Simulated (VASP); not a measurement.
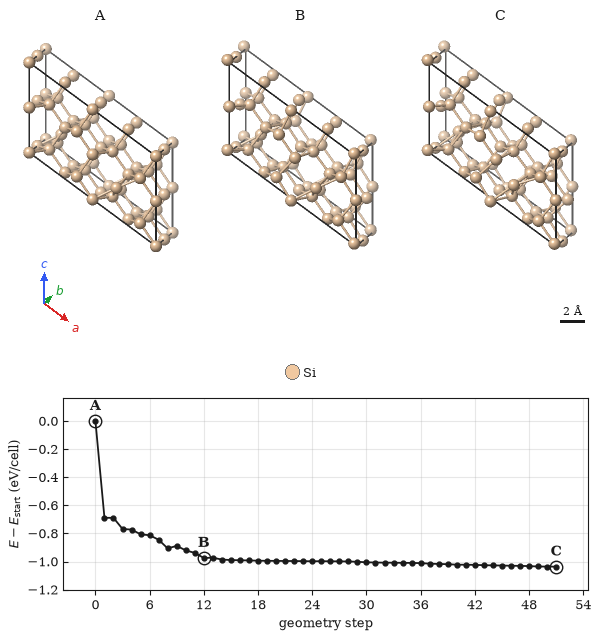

Frames of a relaxation of a defect cell of composition Si, marked on the history of the run. The picture is a ball-and-stick view of the conventional cell (2 times the calculation's cell) (origin shifted), seen slightly off an axis. Lengths and directions refer to the drawn axes.

The run lets the atoms move in a fixed cell.

Level of theory: VASP, Kohn-Sham DFT of a periodic cell, PBEsol, VASP PAW PBE potentials, recommended.

The input:
```
SYSTEM = Si
  ALGO = Fast
  EDIFF = 1E-6
  EDIFFG = -0.03
  ENCUT = 520
  GGA = PS
  IBRION = 2
  ISIF = 2
  ISMEAR = -1
  LASPH = .True.
  LCHARG = .False.
  LREAL = Auto
  LWAVE = .False.
  NELM = 60
  NSW = 80
  PREC = Accurate
  SIGMA = 0.05
```

Command:
```bash
cat potpaw_PBE.64/Si/POTCAR > POTCAR
mpirun -np 1 vasp_std > vasp.out
```

Question: What happens along the run?

Answer: The run was cut off at its time limit before the relaxation converged, so the last structure is only a point on the way. The energy falls by 1.036 eV per cell of the calculation in 51 geometry steps. Largest force component: 2.5 eV/Å at the start, 0.096 eV/Å at the end. A Si atom moves most: 0.54 Å along [1 0 −1]. The cell stays as it was. Some distances before and after: Si–Si 3.465 → 2.605 Å, Si–Si 2.204 → 2.467 Å, Si–Si 2.237 → 2.465 Å, Si–Si 2.221 → 2.402 Å. Bond angles that change, for instance: Si–Si–Si 109.5° → 125.1°, Si–Si–Si 176.9° → 162.0°, Si–Si–Si 109.5° → 94.8°. From step 0 to 12: a Si atom moves most (0.36 Å), energy −0.975 eV per cell of the calculation. From step 12 to 51: a Si atom moves most (0.32 Å), energy −61.9 meV per cell of the calculation.

Limits of the set-up: the periodic images lie only 7.7 Å apart, so the values are limited by the cell's size.

Timing: the PBEsol relaxation behind this (17 atoms in its input) was stopped at its time limit after 60 min of wall time on one MPI rank of AMD EPYC 9R45 (Zen 5). The host was shared with other jobs, which can slow a run.
